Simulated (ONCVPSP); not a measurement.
# Phosphorus: generating and testing an ONCV potential

Do these settings give a usable potential? It is generated, then checked for transferability, scattering, ghosts and hardness.

Program: ONCVPSP 4.0.1.1 (patched build). Reference atom: PBE, scalar-relativistic, spherical and spin-unpolarised. All values are calculated.

### 1 The atom and the settings

Typed settings, in words:

- element: phosphorus (P, Z = 15)
- type: optimised norm-conserving Vanderbilt (ONCV)
- frozen core: [Ne]
- valence charge: 5
- reference configuration: 3s2 3p2.5 (charge +0.5)
- partial waves: 3s: rc 1.65 bohr, ncon 5, nbas 9, qcut 3.6 1/bohr, 3 projectors, debl 1.1 Ha; 3p: rc 1.35 bohr, ncon 4, nbas 7, qcut 7 1/bohr, 1 projector
- local potential: polynomial inside 0.85 bohr (lpopt 5, dvloc0 3 Ha)
- core correction: polynomial model core, fcfact 0.5

The nodes and maxima of the atom's own shells, from an earlier all-electron run, set the scale for the radii.

All-electron outer shells of the reference configuration (PBE, scalar-relativistic, ld1.x):

| shell | level (eV) | outermost node (bohr) | outermost maximum (bohr) |
| --- | --- | --- | --- |
| 2s | -179.00 | 0.14 | 0.42 |
| 2p | -129.51 | – | 0.36 |
| 3s | -18.43 | 0.65 | 1.56 |
| 3p | -9.67 | 0.64 | 1.79 |

### 2 Generation

Input file P.dat:

```
# ATOM AND REFERENCE CONFIGURATION
# atsym  z   nc   nv     iexc    psfile
  P 15.00    3    2        4      upf
#
#   n    l    f
    1    0    2.00
    2    0    2.00
    2    1    6.00
    3    0    2.00
    3    1    2.50
#
# PSEUDOPOTENTIAL AND OPTIMIZATION
# lmax
    1
#
#   l,   rc,      ep,       ncon, nbas, qcut
    0    1.65    0.00    5    9    3.60
    1    1.35    0.00    4    7    7.00
#
# LOCAL POTENTIAL
# lloc, lpopt,  rc(5),   dvloc0
    4    5    0.85    3.00
#
# VANDERBILT-KLEINMAN-BYLANDER PROJECTORs
# l, nproj, debl
    0    3    1.10
    1    1    3.80
#
# MODEL CORE CHARGE
# icmod, fcfact, rcfact
    1    0.50    0.00
#
# LOG DERIVATIVE ANALYSIS
# epsh1, epsh2, depsh
   -2.00    5.00    0.02
#
# OUTPUT GRID
# rlmax, drl
    6.00    0.01
#
# TEST CONFIGURATIONS
# ncnf
    4
# nvcnf
#   n    l    f
    2
    3    0    2.00
    3    1    3.00
#
    2
    3    0    2.00
    3    1    2.00
#
    2
    3    0    2.00
    3    1    1.00
#
    2
    3    0    1.00
    3    1    3.00
#
```

Launch:

```
oncvpsp.x < P.dat > P.out
```

The output, P.out (without the consistency checks and plot data):

```text
ONCVPSP  (Optimized Norm-Conservinng Vanderbilt PSeudopotential)
scalar-relativistic version 4.0.1.1, modified

#   n    l    f        energy (Ha)
    1    0    2.00    -7.6778766E+01
    2    0    2.00    -6.5780058E+00
    2    1    6.00    -4.7592811E+00
    3    0    2.00    -6.7726367E-01
    3    1    2.50    -3.5518017E-01

Reference configufation results
  iterations    24
  all-electron total energy (Ha)   -3.41763421D+02

Begin loop to  construct optimized pseudo wave functions
and semi-local pseudopoentials for all angular momenta

   Wellstate for l =  0  n =  4
     eigenvalue =   0.4227
     asymptotic potential =   0.9227
     half-point radius =  3.6432

   Wellstate for l =  0  n =  5
     eigenvalue =   1.5227
     asymptotic potential =   2.0227
     half-point radius =  3.9834

Calculating optimized projector #   1

 for l=   0

    Fraction of norm inside rc  0.432128
    Optimizing pswf for qcut=   3.61 a_B^-1,  ecut=   6.51 Ha
    Residual kinetic energy error=  9.52D-03 Ha

    Energy error per electron        Cutoff
         Ha          eV             Ha
         0.01000     0.27211        6.40
         0.00100     0.02721       33.18
         0.00010     0.00272       73.40
         0.00001     0.00027       85.01

Calculating optimized projector #   2

 for l=   0

    Fraction of norm inside rc  0.155231
    Optimizing pswf for qcut=   3.61 a_B^-1,  ecut=   6.51 Ha
    Residual kinetic energy error=  9.87D-03 Ha

    Energy error per electron        Cutoff
         Ha          eV             Ha
         0.01000     0.27211        6.44
         0.00100     0.02721       18.93
         0.00010     0.00272       90.04
         0.00001     0.00027      108.58

Calculating optimized projector #   3

 for l=   0

    Fraction of norm inside rc  0.093160
    Optimizing pswf for qcut=   3.61 a_B^-1,  ecut=   6.51 Ha
    Residual kinetic energy error=  1.97D-02 Ha

    Energy error per electron        Cutoff
         Ha          eV             Ha
         0.01000     0.27211        7.48
         0.00100     0.02721       20.43
         0.00010     0.00272       57.10
         0.00001     0.00027       85.12

Calculating optimized projector #   1

 for l=   1

    Fraction of norm inside rc  0.149308
    Optimizing pswf for qcut=   6.99 a_B^-1,  ecut=  24.43 Ha
    Residual kinetic energy error=  3.35D-04 Ha

    Energy error per electron        Cutoff
         Ha          eV             Ha
         0.01000     0.27211        3.20
         0.00100     0.02721       18.42
         0.00010     0.00272       63.65
         0.00001     0.00027       83.11

Construct Vanderbilt / Kleinmman-Bylander projectors

B matrix Hermiticity error, ll=   0
   1   2    5.6135E-05
   1   3   -1.0646E-04
   2   3    4.0789E-05

  Orthonormal projector coefficients -9.2733E+01  8.4760E+00  1.3453E+00

Model core correction analysis
  based on d2Exc/dn_idn_j

d2excae - all-electron derivatives

   -2.119608D-02   -1.304641D-02
   -1.407070D-02   -8.785322D-03

d2excps - pseudofunction derivatives with no core correction

   -2.397329D-02   -1.478775D-02
   -1.578381D-02   -9.840922D-03

rms 2nd derivative error    1.923161E-03

Polynomial model core charge

d2excps - pseudofunction derivatives with core correction

   -2.142721D-02   -1.330602D-02
   -1.433044D-02   -8.944230D-03

rms 2nd derivative error    2.310509E-04

Pseudoatom total energy   -6.309789

Diagnostic tests using Vanderbilt-Kleinman-Bylander pseudopotentials
  1 or more projectors used as specified by nproj input data

   l    rcore       rmatch      e in        delta e   norm test  slope test

   0   1.6596935   1.7100854  -0.6772637  -0.0000037   1.0000335   1.0000588
   0   1.6596935   1.7100854   0.4227363   0.0000011   1.0001225   1.0001225
   0   1.6596935   1.7100854   1.5227363   0.0000003   1.0001902   1.0001902

   1   1.3542428   1.3953606  -0.3551802   0.0000052   1.0000121   1.0000047

 Testing for bound ghosts
   n   l    E NL Schr. Eq   E Basis Diag.   E Cutoff

       0                      -22.932205    161.90  WARNING - GHOST(-)
   1   0       -0.677267       -0.674110    161.90

   2   1       -0.355175       -0.303804     82.79

 Testing for highly-localized positive-energy ghosts
       l    <radius>/rc     E Basis Diag.   E Cutoff

       0        0.880776        5.053472    161.90  WARNING - GHOST(+)

Test configuration 0

   n   l     f        eae           eps        diff
   1   0  2.0000  -76.77876559
   2   0  2.0000   -6.57800579
   2   1  6.0000   -4.75928111
   3   0  2.0000   -0.67726367   -0.67726735   -3.68D-06
   3   1  2.5000   -0.35518017   -0.35517501    5.16D-06

    Total energies and differences
      AE_ref= -3.41763421D+02  AE_tst= -3.41763421D+02  dif=  0.00D+00
      PS_ref= -6.30978931D+00  PS_tst= -6.30978931D+00  dif= -1.60D-14
      PSP excitation error=  1.60D-14

Test configuration 1

   n   l     f        eae           eps        diff
   1   0  2.0000  -76.59189075
   2   0  2.0000   -6.39406272
   2   1  6.0000   -4.57504848
   3   0  2.0000   -0.51336413   -0.51350189   -1.38D-04
   3   1  3.0000   -0.20237180   -0.20245390   -8.21D-05

    Total energies and differences
      AE_ref= -3.41763421D+02  AE_tst= -3.41902143D+02  dif= -1.39D-01
      PS_ref= -6.30978931D+00  PS_tst= -6.44854249D+00  dif= -1.39D-01
      PSP excitation error=  3.15D-05

Test configuration 2

   n   l     f        eae           eps        diff
   1   0  2.0000  -76.99054902
   2   0  2.0000   -6.78485345
   2   1  6.0000   -4.96658816
   3   0  2.0000   -0.85579034   -0.85555430    2.36D-04
   3   1  2.0000   -0.52239719   -0.52221186    1.85D-04

    Total energies and differences
      AE_ref= -3.41763421D+02  AE_tst= -3.41544589D+02  dif=  2.19D-01
      PS_ref= -6.30978931D+00  PS_tst= -6.09098853D+00  dif=  2.19D-01
      PSP excitation error=  3.12D-05

Test configuration 3

   n   l     f        eae           eps        diff
   1   0  2.0000  -77.48150135
   2   0  2.0000   -7.25895834
   2   1  6.0000   -5.44219278
   3   0  2.0000   -1.24787342   -1.24688671    9.87D-04
   3   1  1.0000   -0.89209700   -0.89134696    7.50D-04

    Total energies and differences
      AE_ref= -3.41763421D+02  AE_tst= -3.40840950D+02  dif=  9.22D-01
      PS_ref= -6.30978931D+00  PS_tst= -5.38776633D+00  dif=  9.22D-01
      PSP excitation error=  4.48D-04

Test configuration 4

   n   l     f        eae           eps        diff
   1   0  2.0000  -77.04632613
   2   0  2.0000   -6.83943225
   2   1  6.0000   -5.02065518
   3   0  1.0000   -0.88118621   -0.88077643    4.10D-04
   3   1  3.0000   -0.54429044   -0.54393945    3.51D-04

    Total energies and differences
      AE_ref= -3.41763421D+02  AE_tst= -3.41209421D+02  dif=  5.54D-01
      PS_ref= -6.30978931D+00  PS_tst= -5.75586461D+00  dif=  5.54D-01
      PSP excitation error=  7.53D-05
```

Wall time 3.8 s (1 thread of Intel Xeon Platinum 8375C at 2.90GHz, shared host).

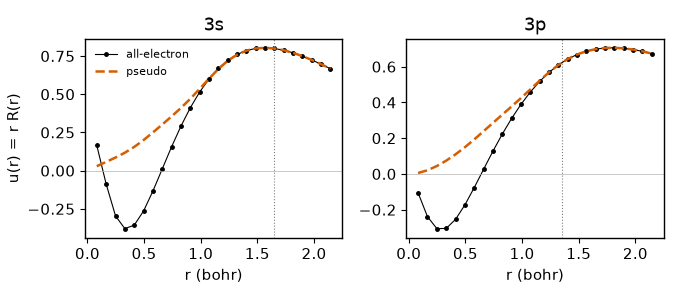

All-electron and pseudo partial waves (3s, 3p), with the matching radii dotted. The curves join 26 sampled radii.

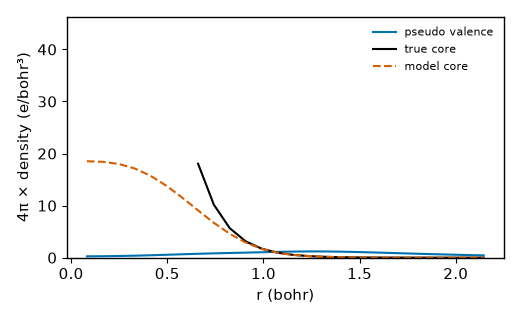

Valence density, true core and model core. The true core is left out near the nucleus, where the program caps it.

### 3 The configuration tests of the same run

Excitation and ionisation energies from 3s2 3p2.5, with the error of the potential.

| valence configuration | charge | ΔE all-electron (eV) | error AE − PS (meV) |
| --- | --- | --- | --- |
| 3s2 3p3 | 0 | -3.775 | +0.9 |
| 3s2 3p2 | +1 | 5.955 | +0.8 |
| 3s2 3p1 | +2 | 25.102 | +12 |
| 3s1 3p3 | +1 | 15.075 | +2.0 |

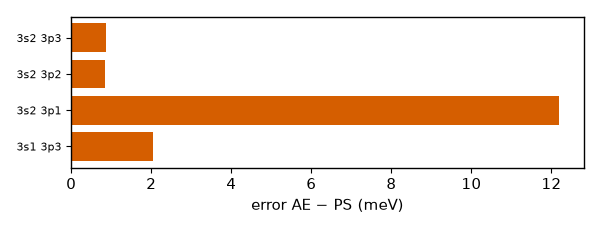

Error of the potential in each test configuration.

### 4 Scattering by logarithmic derivatives

Taken from the files of the generation run. The phase is arctan(r·R′/R) of the radial function R, unwrapped, with energies in Ha. A pole is an energy at which the radial function vanishes at the test radius. The pseudo phase is shifted by a multiple of π to meet the all-electron one at the reference energy. Levels narrower than the energy grid can be missing from the poles. The last column is the largest difference on the grid between −0.5 and +0.5 Ha.

| channel | radius (bohr) | reference (Ha) | poles AE | poles PS | window around the reference with phases within 0.05 rad (Ha) | largest difference near zero (rad) |
| --- | --- | --- | --- | --- | --- | --- |
| s | 1.68 | -0.68 | 1.54 | 1.54 | below 4.3 | 0.000 |
| p | 1.37 | -0.36 | 4.34 | 2.67 | below 1.0 | 0.022 |

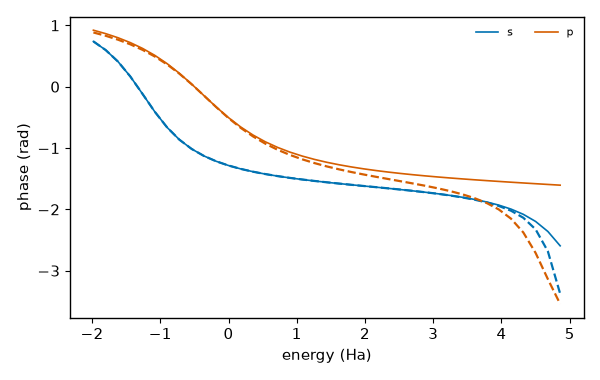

Phases by channel: all-electron solid, pseudo dashed.

### 5 Convergence and ghost test

Read off the output, the cutoffs (Ha) at which the residual kinetic energy of the hardest occupied pseudo-wave falls to 1 and 0.1 mHa per electron: 33 Ha and 73 Ha.

The program's own ghost test: GHOST(-) flagged for s at -624.0 eV; GHOST(+) flagged for s at 137.5 eV.

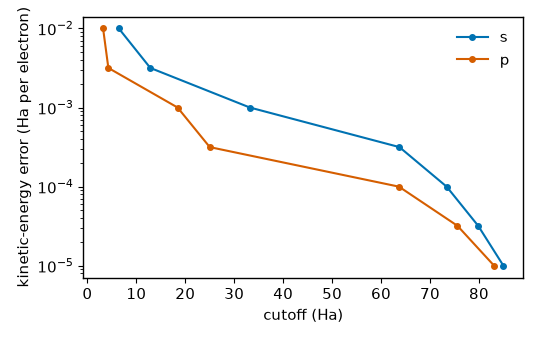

Convergence profile of the first projector's wave in each channel.

### 6 Summary of results

```
                                                quantity                 value
  cutoffs for 1 and 0.1 mHa per electron, occupied waves       33 Ha and 73 Ha
                                            bound ghosts       s at -624.02 eV
                                          GHOST(+) flags           s at 138 eV
                            largest test error (AE − PS)  +12 meV, for 3s2 3p1
largest phase difference near zero energy, channels read             0.022 rad
 rms error of d²Exc/dn², without and with the model core     1.92 and 0.23 mHa
```

In words: It has a bound ghost (s), a state that the atom doesn't have, and that rules the file out. By total energies transferability is good: the largest error is 12 meV on 25.1 eV, for 3s2 3p1. Atomic tests can pass in spite of a ghost, since they solve only for the levels asked. The potential is of middling hardness: the looser tolerance needs 33 Ha. At the looser tolerance the 3s wave is the slowest; 3p needs 18 Ha. Near zero energy the phases of the channels with partial waves agree within 0.022 rad. The program also flags highly localised states, GHOST(+) (s).
